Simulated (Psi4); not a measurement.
# Frequency calculation of PH (part 1 of 4)

PH, multiplicity 3, SMILES [PH], computed with PBE0/6-31G*, UKS (Psi4 1.11).

The geometry was optimised with PBE0/6-31G*.

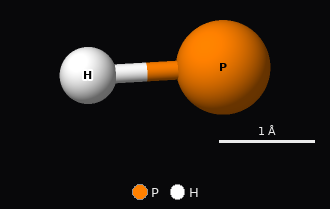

The structure as given in the input (ball-and-stick view, seen at a tilt). Bond lengths as drawn: H–P 1.43 Å.

### Input file (job.inp)
```
memory 1600 mb

molecule m {
  0 3
  P      0.00000000     0.00000000    -0.00201256
  H      0.00000000     0.00000000     2.70569664
  units bohr
}

set {
  basis     6-31G*
  reference uks
  t         600.0
}

e, wfn = frequency("pbe0", return_wfn=True)
print_variables()
```

Hardware: 1 thread of Intel Xeon @ 2.50GHz (Skylake/Cascade Lake), 12 GiB of memory available, shared host.

Command:
```bash
psi4 -n 1 job.inp job.out
```

### What the program printed
```
Psi4 1.11 release

         ----------------------------------------------------------
                                   FINDIF
         ----------------------------------------------------------

  Using finite-differences of gradients to determine vibrational frequencies and
  normal modes. Resulting frequencies are only valid at stationary points.
    Generating geometries for use with 3-point formula.
    Displacement size will be 5.00e-03.
    Number of atoms is 2.
    Number of irreps is 4.
    Number of SALCs is 3.
    Translations projected? 1. Rotations projected? 0.
    Index of SALCs per irrep:
      1 :  0
      2 :
      3 :  1
      4 :  2
    Number of SALCs per irrep:
      Irrep 1: 1
      Irrep 2: 0
      Irrep 3: 1
      Irrep 4: 1
    Number of geometries (including reference) is 5.
    Number of displacements per irrep:
      Irrep 1: 2
      Irrep 2: 0
      Irrep 3: 1
      Irrep 4: 1
 5 displacements needed ...

  //>>>>>>>>>>>>>>>>>>>>>>>>>>>>>>>>>>>//
  //    FiniteDifference Computations  //
  //<<<<<<<<<<<<<<<<<<<<<<<<<<<<<<<<<<<//

    -----------------------------------------------------------------------
                               Psi4 1.11 release

    h
    h
    h

    -----------------------------------------------------------------------

    Memory:     1.5 GiB
    Threads:    1
                ecpint, einsums, f̶o̶r̶t̶e̶, gauxc, gcp, g̶d̶m̶a̶, geometric, g̶p̶u̶_̶d̶f̶c̶c̶,
                i̶n̶t̶e̶g̶r̶a̶t̶o̶r̶x̶x̶, i̶p̶i̶, libefp, m̶d̶i̶, m̶p̶2̶d̶, m̶r̶c̶c̶, ooo,
                o̶p̶e̶n̶f̶e̶r̶m̶i̶o̶n̶p̶s̶i̶4̶, pcmsolver, p̶s̶i̶4̶f̶o̶c̶k̶c̶i̶, p̶s̶i̶x̶a̶s̶,
                p̶y̶e̶i̶n̶s̶u̶m̶s̶, r̶e̶s̶p̶, s̶i̶m̶i̶n̶t̶, s̶n̶s̶m̶p̶2̶,
                v̶2̶r̶d̶m̶_̶c̶a̶s̶s̶c̶f̶

gradient() will perform analytic gradient computation.

   => Loading Basis Set <=

    Name: 6-31G*
    Role: ORBITAL
    Keyword: BASIS

         ---------------------------------------------------------
                                   SCF
                              UKS Reference
                        1 Threads,   1525 MiB Core
         ---------------------------------------------------------

  ==> Geometry <==

    Molecular point group: c2v
    Full point group: C_inf_v

    Geometry (in Bohr), charge = 0, multiplicity = 3:

       Center              X                  Y                   Z               Mass
    ------------   -----------------  -----------------  -----------------  -----------------
         P            0.000000000000     0.000000000000    -0.085327132426    30.973761998420
         H            0.000000000000     0.000000000000     2.622382067574     1.007825032230

  Running in c2v symmetry.

  Rotational constants: A = ************  B =      8.41223  C =      8.41223 [cm^-1]
  Rotational constants: A = ************  B = 252192.29027  C = 252192.29027 [MHz]
  Nuclear repulsion =    5.539738166860754

  Charge       = 0
  Multiplicity = 3
  Electrons    = 16
  Nalpha       = 9
  Nbeta        = 7

  ==> Algorithm <==

  SCF Algorithm Type is DF.
  DIIS enabled.
  MOM disabled.
  Fractional occupation disabled.
  Guess Type is SAD.
  Energy threshold   = 1.00e-08
  Density threshold  = 1.00e-08
  Integral threshold = 1.00e-12

  ==> Primary Basis <==

  Basis Set: 6-31G*
    Blend: 6-31G*
    Number of shells: 10
    Number of basis functions: 21
    Number of Cartesian functions: 21
    Spherical Harmonics?: false
    Max angular momentum: 2

  ==> DFT Potential <==

   => LibXC <=

    Version 7.1.2

   => Composite Functional: PBE0 <=

    PBE0 Hyb-GGA Exchange-Correlation Functional

    Deriv               =              1
    GGA                 =           TRUE
    Meta                =          FALSE

    Exchange Hybrid     =           TRUE
    MP2 Hybrid          =          FALSE

   => Exchange Functionals <=

    0.7500   Perdew, Burke & Ernzerhof

   => Exact (HF) Exchange <=

    0.2500               HF

   => Correlation Functionals <=

    1.0000   Perdew, Burke & Ernzerhof

   => LibXC Density Thresholds  <==

    XC_HYB_GGA_XC_PBEH:  1.00E-15

   => Molecular Quadrature <=

    Radial Scheme          =       TREUTLER
    Pruning Scheme         =           NONE
    Nuclear Scheme         =       TREUTLER

    Blocking Scheme        =         OCTREE
    BS radius alpha        =              1
    Pruning alpha          =              1
    Radial Points          =             75
    Spherical Points       =            302
    Total Points           =          42939
    Total Blocks           =            383
    Max Points             =            256
    Max Functions          =             21
    Weights Tolerance      =       1.00E-15

   => Loading Basis Set <=

    Name: (6-31G* AUX)
    Role: JKFIT
    Keyword: DF_BASIS_SCF

  ==> Integral Setup <==

  DFHelper Memory: AOs need 0.001 GiB; user supplied 1.093 GiB.
  SCF_SUBTYPE=INCORE selected. In-core MEM_DF algorithm will be used.
  Using in-core AOs.

  ==> MemDFJK: Density-Fitted J/K Matrices <==

    J tasked:                   Yes
    K tasked:                   Yes
    wK tasked:                   No
    Memory [MiB]:              1118
    Algorithm:                 Core
    Schwarz Cutoff:           1E-12
    Mask sparsity (%):       0.0000
    Fitting Condition:        1E-10

   => Auxiliary Basis Set <=

  Basis Set: (6-31G* AUX)
    Blend: CC-PVDZ-JKFIT
    Number of shells: 45
    Number of basis functions: 155
    Number of Cartesian functions: 155
    Spherical Harmonics?: false
    Max angular momentum: 3

  Cached 100.0% of DFT collocation blocks in 0.025 [GiB].

  Minimum eigenvalue in the overlap matrix is 1.2320562830E-02.
  Reciprocal condition number of the overlap matrix is 3.0860097418E-03.
    Using symmetric orthogonalization.

  ==> Pre-Iterations <==

  SCF Guess: Superposition of Atomic Densities via on-the-fly atomic UHF (no occupation information).

   -------------------------
    Irrep   Nso     Nmo
   -------------------------
     A1        12      12
     A2         1       1
     B1         4       4
     B2         4       4
   -------------------------
    Total      21      21
   -------------------------

  ==> Iterations <==

                           Total Energy        Delta E     RMS |[F,P]|

   @DF-UKS iter SAD:  -341.35687596468597   -3.41357e+02   0.00000e+00
   @DF-UKS iter   1:  -341.71590058151361   -3.59025e-01   9.40282e-03 DIIS/ADIIS
   @DF-UKS iter   2:  -341.72400301850740   -8.10244e-03   4.75910e-03 DIIS/ADIIS
   @DF-UKS iter   3:  -341.72679133807668   -2.78832e-03   6.33676e-04 DIIS/ADIIS
   @DF-UKS iter   4:  -341.72686177351983   -7.04354e-05   1.72672e-04 DIIS/ADIIS
   @DF-UKS iter   5:  -341.72686767484987   -5.90133e-06   3.38170e-05 DIIS
   @DF-UKS iter   6:  -341.72686787252223   -1.97672e-07   4.80654e-06 DIIS
   @DF-UKS iter   7:  -341.72686787742396   -4.90172e-09   7.90009e-07 DIIS
   @DF-UKS iter   8:  -341.72686787772642   -3.02464e-10   2.31955e-07 DIIS
   @DF-UKS iter   9:  -341.72686787775814   -3.17186e-11   2.40831e-08 DIIS
   @DF-UKS iter  10:  -341.72686787775848   -3.41061e-13   2.76481e-09 DIIS
  Energy and wave function converged.

  ==> Post-Iterations <==

   Electrons on quadrature grid:
      Nalpha   =    8.9999999979 ; deviation = -2.117e-09
      Nbeta    =    6.9999999971 ; deviation = -2.884e-09
      Ntotal   =   15.9999999950 ; deviation = -5.001e-09

   @Spin Contamination Metric:   6.784805442E-03
   @S^2 Expected:                2.000000000E+00
   @S^2 Observed:                2.006784805E+00
   @S   Expected:                1.000000000E+00
   @S   Observed:                1.000000000E+00

    Orbital Energies [Eh]
    ---------------------

    Alpha Occupied:

       1A1   -77.250800     2A1    -6.638692     1B2    -4.778035
       1B1    -4.778035     3A1    -4.769696     4A1    -0.644116
       5A1    -0.359982     2B1    -0.270033     2B2    -0.270033

    Alpha Virtual:

       6A1     0.053388     7A1     0.226909     8A1     0.302463
       3B2     0.304629     3B1     0.304629     9A1     0.636356
       1A2     0.636356     4B2     0.649386     4B1     0.649386
      10A1     0.715087    11A1     1.064146    12A1     3.415449

    Beta Occupied:

       1A1   -77.242425     2A1    -6.629521     3A1    -4.764684
       1B2    -4.759926     1B1    -4.759926     4A1    -0.569719
       5A1    -0.331072

    Beta Virtual:

       2B1    -0.100945     2B2    -0.100945     6A1     0.081407
       7A1     0.264797     8A1     0.318271     3B2     0.360426
       3B1     0.360426     4B2     0.709316     4B1     0.709316
       9A1     0.740302    10A1     0.748636     1A2     0.748637
      11A1     1.079474    12A1     3.449108

    Final Occupation by Irrep:
             A1    A2    B1    B2
    DOCC [     5,    0,    1,    1 ]
    SOCC [     0,    0,    1,    1 ]
    NA   [     5,    0,    2,    2 ]
    NB   [     5,    0,    1,    1 ]

  @DF-UKS Final Energy:  -341.72686787775848

   => Energetics <=

    Nuclear Repulsion Energy =              5.5397381668607544
    One-Electron Energy =                -483.2004113873447295
    Two-Electron Energy =                 153.6142896499946175
    DFT Exchange-Correlation Energy =     -17.6804843072690900
    Empirical Dispersion Energy =           0.0000000000000000
    VV10 Nonlocal Energy =                  0.0000000000000000
    Total Energy =                       -341.7268678777584796

  UHF NO Occupations:
  HONO-2 :    5 A1 1.9968983
  HONO-1 :    2 B2 1.0000000
  HONO-0 :    2 B1 1.0000000
  LUNO+0 :    6 A1 0.0031017
  LUNO+1 :    7 A1 0.0002954
  LUNO+2 :    8 A1 0.0000001
  LUNO+3 :    3 B2 0.0000000

Computation Completed

Properties will be evaluated at   0.000000,   0.000000,   0.000000 [a0]

Properties computed using the SCF density matrix

 Multipole Moments:

 ------------------------------------------------------------------------------------
     Multipole            Electronic (a.u.)      Nuclear  (a.u.)        Total (a.u.)
 ------------------------------------------------------------------------------------

 L = 1.  Multiply by 2.5417464519 to convert [e a0] to [Debye]
 Dipole X            :          0.0000000            0.0000000            0.0000000
 Dipole Y            :          0.0000000            0.0000000            0.0000000
 Dipole Z            :         -1.0596052            1.3424751            0.2828699
 Magnitude           :                                                    0.2828699

 ------------------------------------------------------------------------------------

	total time  =          3 seconds =       0.05 minutes

         ------------------------------------------------------------
                                   SCF GRAD
         ------------------------------------------------------------

  ==> Geometry <==

    Molecular point group: c2v
    Full point group: C_inf_v

    Geometry (in Bohr), charge = 0, multiplicity = 3:

       Center              X                  Y                   Z               Mass
    ------------   -----------------  -----------------  -----------------  -----------------
         P            0.000000000000     0.000000000000    -0.085327132426    30.973761998420
         H            0.000000000000     0.000000000000     2.622382067574     1.007825032230

  Nuclear repulsion =    5.539738166860754

  ==> Basis Set <==

  Basis Set: 6-31G*
    Blend: 6-31G*
    Number of shells: 10
    Number of basis functions: 21
    Number of Cartesian functions: 21
    Spherical Harmonics?: false
    Max angular momentum: 2

  ==> DFJKGrad: Density-Fitted SCF Gradients <==

    Gradient:                    1
    J tasked:                  Yes
    K tasked:                  Yes
    wK tasked:                  No
    Integrals threads:           1
    Memory [MiB]:             1144
    Schwarz Cutoff:          1E-12
    Fitting Condition:       1E-10

   => Auxiliary Basis Set <=

  Basis Set: (6-31G* AUX)
    Blend: CC-PVDZ-JKFIT
    Number of shells: 45
    Number of basis functions: 155
    Number of Cartesian functions: 155
    Spherical Harmonics?: false
    Max angular momentum: 3

   => Molecular Quadrature <=

    Radial Scheme          =       TREUTLER
    Pruning Scheme         =           NONE
    Nuclear Scheme         =       TREUTLER

    Blocking Scheme        =         OCTREE
    BS radius alpha        =              1
    Pruning alpha          =              1
    Radial Points          =             75
    Spherical Points       =            302
    Total Points           =          42939
    Total Blocks           =            383
    Max Points             =            256
    Max Functions          =             21
    Weights Tolerance      =       1.00E-15

  -Total Gradient:
     Atom            X                  Y                   Z
    ------   -----------------  -----------------  -----------------
       1        0.000000000000     0.000000000000    -0.000035285159
       2        0.000000000000     0.000000000000     0.000036188030

	total time  =          0 seconds =       0.00 minutes

    Psi4 run time: 0:00:03.76

    -----------------------------------------------------------------------
                               Psi4 1.11 release

    h
    h
    h

    -----------------------------------------------------------------------

    Memory:     1.5 GiB
    Threads:    1
                ecpint, einsums, f̶o̶r̶t̶e̶, gauxc, gcp, g̶d̶m̶a̶, geometric, g̶p̶u̶_̶d̶f̶c̶c̶,
                i̶n̶t̶e̶g̶r̶a̶t̶o̶r̶x̶x̶, i̶p̶i̶, libefp, m̶d̶i̶, m̶p̶2̶d̶, m̶r̶c̶c̶, ooo,
                o̶p̶e̶n̶f̶e̶r̶m̶i̶o̶n̶p̶s̶i̶4̶, pcmsolver, p̶s̶i̶4̶f̶o̶c̶k̶c̶i̶, p̶s̶i̶x̶a̶s̶,
                p̶y̶e̶i̶n̶s̶u̶m̶s̶, r̶e̶s̶p̶, s̶i̶m̶i̶n̶t̶, s̶n̶s̶m̶p̶2̶,
                v̶2̶r̶d̶m̶_̶c̶a̶s̶s̶c̶f̶

gradient() will perform analytic gradient computation.

  ==> Geometry <==

    Molecular point group: c2v
    Full point group: C_inf_v

    Geometry (in Bohr), charge = 0, multiplicity = 3:

       Center              X                  Y                   Z               Mass
    ------------   -----------------  -----------------  -----------------  -----------------
         P            0.000000000000     0.000000000000    -0.085486615865    30.973761998420
         H            0.000000000000     0.000000000000     2.627283515655     1.007825032230

  Running in c2v symmetry.

  Rotational constants: A = ************  B =      8.38087  C =      8.38087 [cm^-1]
  Rotational constants: A = ************  B = 251252.19045  C = 251252.19045 [MHz]
  Nuclear repulsion =    5.529403256735285

  Charge       = 0
  Multiplicity = 3
  Electrons    = 16
  Nalpha       = 9
  Nbeta        = 7

   => Molecular Quadrature <=

    Radial Scheme          =       TREUTLER
    Pruning Scheme         =           NONE
    Nuclear Scheme         =       TREUTLER

    Blocking Scheme        =         OCTREE
    BS radius alpha        =              1
    Pruning alpha          =              1
    Radial Points          =             75
    Spherical Points       =            302
    Total Points           =          42943
    Total Blocks           =            385
    Max Points             =            252
    Max Functions          =             21
    Weights Tolerance      =       1.00E-15

   => Auxiliary Basis Set <=

  Basis Set: (6-31G* AUX)
    Blend: CC-PVDZ-JKFIT
    Number of shells: 45
    Number of basis functions: 155
    Number of Cartesian functions: 155
    Spherical Harmonics?: false
    Max angular momentum: 3

  Cached 100.0% of DFT collocation blocks in 0.025 [GiB].

  Minimum eigenvalue in the overlap matrix is 1.2320514235E-02.
  Reciprocal condition number of the overlap matrix is 3.0879044450E-03.
    Using symmetric orthogonalization.

  ==> Iterations <==

                           Total Energy        Delta E     RMS |[F,P]|
```

Time and hardware: the Psi4 run behind this (2 atoms in its input) took 17 s on one thread of Intel Xeon Platinum 8259CL (Skylake/Cascade Lake). The machine was shared with other jobs, which can slow a run.
